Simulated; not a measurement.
# KI: single-point calculation

KI (Pm-3m, 2 atoms in the cell), computed with DFT, PBE, dispersion d3bjatm, plane waves, PAW, no spin polarisation.

The structure is a generated one, with these elements put on the sites of a known structure type; it need not be a known phase.

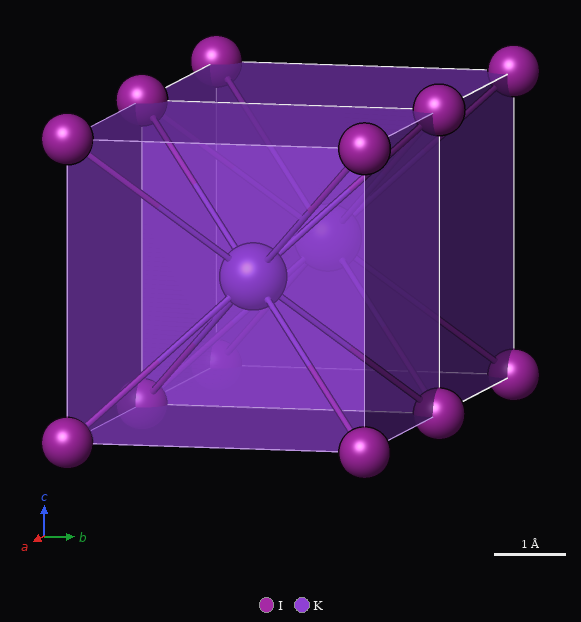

Figure 1. The input geometry (polyhedral view of the cell of the calculation, repeated 2 × 1 × 1, seen slightly off an axis; polyhedra are completed across the faces of the cell).

## The input
```yaml
crystal:
  lattice:
    - [4.333259, 0.0, 0.0]
    - [0.0, 4.333259, 0.0]
    - [0.0, 0.0, 4.333259]
  atoms:
    - { symbol: I, position: [0.0, 0.0, 0.0] }
    - { symbol: K, position: [0.5, 0.5, 0.5] }
  symmetry: { tolerance: 0.0003 }
kpoints:
  mp_grid: { grid: [4, 4, 4], shift: [0, 0, 0] }
magnetization:
  spin_polarized: false
scf:
  occupations: { method: fermi_dirac }
hamiltonian:
  pseudopotentials: { kind: paw }
  xc: pbe
  dispersion: d3bjatm
basis:
  ecutwfc: 420
output:
  forces: true
  stress: true
  eigenvalues: true
```

Launched with:
```bash
dft run input.yaml --threads 1 --pin off --max-ram 2560MiB --backend cpu --events-out ev --progress --plain --runs-dir out
```

## What the program printed
```
Engine: dft, aarch64-unknown-linux-gnu
Pseudopotentials: kind: paw
Pseudopotential: I, paw, valence charge 17, recommended cutoff 420 eV (normal), I.paw
Pseudopotential: K, paw, valence charge 9, recommended cutoff 420 eV (normal), K.paw
Functional definition: PBE
  parameter kappa = 0.804
  parameter beta = 0.06672455060314922
  exchange = pbe_x(kappa = kappa, mu = beta*pi^2/3)
  correlation = pbe_c(beta = beta)
Crystal: 2 atoms, lattice volume = 81.366 Å³
Basis set: ecut = 420 eV, 1575 PW (Γ), exchange–correlation on 60×60×60 points (8 copies of the dense FFT grid, shifted against one another)
Bands: 17, of which v1, the nominal top of the filled ones, is band 13 counted from 1 (12 counted from 0)
Symmetry: 48 space group operations
Space group: Pm-3m (ITA 221), of the structure as read, at distance tolerance 1.3e-3 Å
k-points: 10 of 64
Non-local potential: I, projectors of the file, l = 0: 2, l = 1: 2, l = 2: 2, l = 3: 2
Non-local potential: K, projectors of the file, l = 0: 3, l = 1: 2, l = 2: 2
PAW form: soft (Blöchl's): semilocal exchange-correlation on the pseudo side does not see the compensation charge
PAW one-centre angular grid: I, 590 points (default); XC on 64 Gauss nodes
PAW one-centre angular grid: K, 110 points (default); XC on 64 Gauss nodes
Initial density: superposition of atomic densities (neutral atoms: chi_scale 0, normalization atom), corrected by the library's trained network
Initial wavefunctions: pseudopotential atomic-orbital guess
Functional: x = pbe(κ = 0.804, μ = 0.2195149727645171), c = pbe(β = 0.06672455060314922)
SCF iter   1: F=—  HF=-9054.033197 eV  |F-HF|=—  |Δ(HF+E_count)|=         —  Δρ=4.12e-4  dr2=7.88e-5  ethr=1.77e-3  ⟨swp⟩=7.0  Hψ=974  notcnv=0
preconditioner: auto → Resta (q_TF=auto, 2.256 Å⁻¹)  ε∞=2.3  [insulator: Δε(μ)=3.254 eV  Ē_g=13.673 eV  σ=0.100 eV  W_gap=1.00  n_scr=18 (ndim 8)  ℏωp=15.4 eV  f_vac=0.061  D(μ)=0.00/eV (n_scr^D=0)  ε∞_Penn≈2.3]
SCF iter   2: F=—  HF=-9054.032376 eV  |F-HF|=—  |Δ(HF+E_count)|=   8.22e-4  Δρ=3.29e-4  dr2=1.87e-4  ethr=3.03e-7  ⟨swp⟩=3.0  Hψ=435  notcnv=0
SCF iter   3: F=—  HF=-9054.032372 eV  |F-HF|=—  |Δ(HF+E_count)|=   3.54e-6  Δρ=2.08e-4  dr2=7.19e-5  ethr=3.03e-7  ⟨swp⟩=3.0  Hψ=260  notcnv=0
SCF iter   4: F=—  HF=-9054.032410 eV  |F-HF|=—  |Δ(HF+E_count)|=   3.82e-5  Δρ=7.88e-5  dr2=4.12e-6  ethr=2.77e-7  ⟨swp⟩=2.0  Hψ=300  notcnv=0
SCF iter   5: F=—  HF=-9054.032427 eV  |F-HF|=—  |Δ(HF+E_count)|=   1.72e-5  Δρ=5.34e-5  dr2=3.80e-6  ethr=1.59e-8  ⟨swp⟩=2.0  Hψ=240  notcnv=0
SCF iter   6: F=—  HF=-9054.032425 eV  |F-HF|=—  |Δ(HF+E_count)|=   2.01e-6  Δρ=2.53e-5  dr2=9.55e-7  ethr=1.46e-8  ⟨swp⟩=2.0  Hψ=298  notcnv=0
SCF iter   7: F=-9054.032425 eV  HF=-9054.032425 eV  |F-HF|=2.38e-10  |Δ(HF+E_count)|=   5.78e-7  Δρ=1.28e-6  dr2=2.41e-9  ethr=3.85e-10  ⟨swp⟩=5.1  Hψ=912  notcnv=0
SCF 1 converged in 7 iterations: F = -9054.032425 eV  dr2 = 2.41e-9
  greatest PAW one-centre occupation: 0.999 electrons in one spin orbital (limit 2), on the I atom at site 0 (counted from 0), in its partial waves of l = 2
```

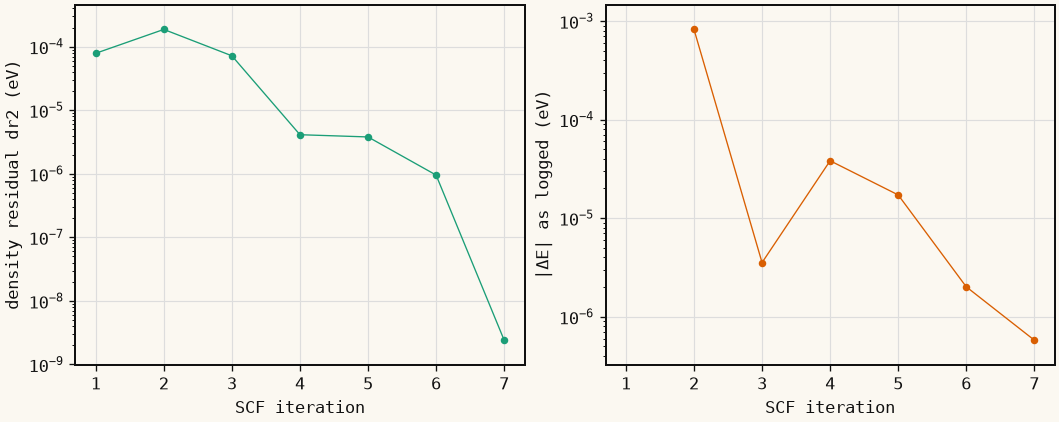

Figure 2. Convergence of the self-consistent field: density residual dr2 and size of the energy change against the SCF iteration. The residual comes down, with one marked jump up, by a factor of about 2.5, at step 2.

```
SCF converged after 7 iterations
Free energy (F): -9054.032425 eV
Harris-Foulkes:  -9054.032425 eV  (|F-HF|=2.38e-10)
Internal energy: -9054.032425 eV  (E = F + TS)
E sigma→0 (E₀):  -9054.032425 eV
Entropy (-TS):   -0.000000 eV (-0.000 meV/atom)
Fermi energy:    5.342329 eV
--- Per-component energies (eV) ---
  E_band       = -502.319569
  E_kinetic    = 442.707911
  E_local      = -2681.882469  (includes V_loc(G=0)·N_el)
  E_nonlocal   = -77.610921
  E_hartree    = 1277.467423
  E_xc         = -263.415446
  E_vxc        = -293.726456  (∫ρ·V_xc dr)
  E_paw        = -5598.820644  (= ΣΔE_a)
  E_vpaw       = -446.744495  (= ΣTr[D̂ρ^β])
  E_aug_tail   = -0.000021  (compensation charges beyond the density's cutoff)
  E_ewald      = -2151.996044
  E_disp       = -0.482212  (pairwise vdW)
  E_smearing   = -0.000000  (= −TS)
  E_closure    = 0.000000  (closes the sum)
  Σ components = -9054.032425   (vs F -9054.032425, Δ=0.00e0)
--- Forces (eV/Å), atoms counted from 1 ---
  atom   1  I     -0.00000000     0.00000000    -0.00000000
  atom   2  K      0.00000000    -0.00000000    -0.00000000
  max |Σ_I F_I| component: 1.12e-29 eV/Å
--- Stress (GPa, compression-positive) ---
       -0.769360       0.000000       0.000000
       -0.000000      -0.769360       0.000000
        0.000000       0.000000      -0.769360
  P = ⅓ Tr σ = -0.7694 GPa (-7.694 kbar)
--- Band table (eV; the first three rows and the last of 10) ---
  k-point 0: bands = ["-39.5936", "-39.5936", "-39.5936", "-39.5925", "-39.5925", "-25.8005", "-9.2535", "-9.2535", "-9.2535", "-7.4747", "3.2633", "3.2633", "3.2633", "6.8657", "8.4321", "8.4321", "11.9336"]
  k-point 1: bands = ["-39.5936", "-39.5936", "-39.5936", "-39.5925", "-39.5923", "-25.7985", "-9.3264", "-9.2485", "-9.2485", "-7.3409", "2.1783", "3.3012", "3.3012", "7.9004", "8.8644", "9.6796", "11.8105"]
  k-point 2: bands = ["-39.5937", "-39.5937", "-39.5936", "-39.5925", "-39.5921", "-25.7965", "-9.3936", "-9.2434", "-9.2434", "-7.2065", "1.4235", "3.3394", "3.3394", "9.0168", "9.8035", "10.5072", "10.6985"]
  k-point 9: bands = ["-39.5938", "-39.5938", "-39.5938", "-39.5918", "-39.5918", "-25.7889", "-9.3118", "-9.3118", "-9.3118", "-6.9965", "2.0359", "2.0359", "2.0359", "9.2265", "9.2265", "9.2265", "12.2967"]
```

## Results in brief

```csv
quantity,value
outcome,converged
space group (tolerance 0.01 Å),Pm-3m (221)
electrons treated,26
free energy,−9054.0324 eV
Fermi energy,5.342 eV
pressure,−0.77 GPa
largest force (length of the vector),under 0.001 eV/Å
hardware,"1 thread of Arm Neoverse V1, 24 GiB of memory available, shared host"
wall time,1.2 s
peak memory,0.29 GiB
```

## Notes

Settings chosen away from the usual ones: hamiltonian.dispersion set to d3bjatm.
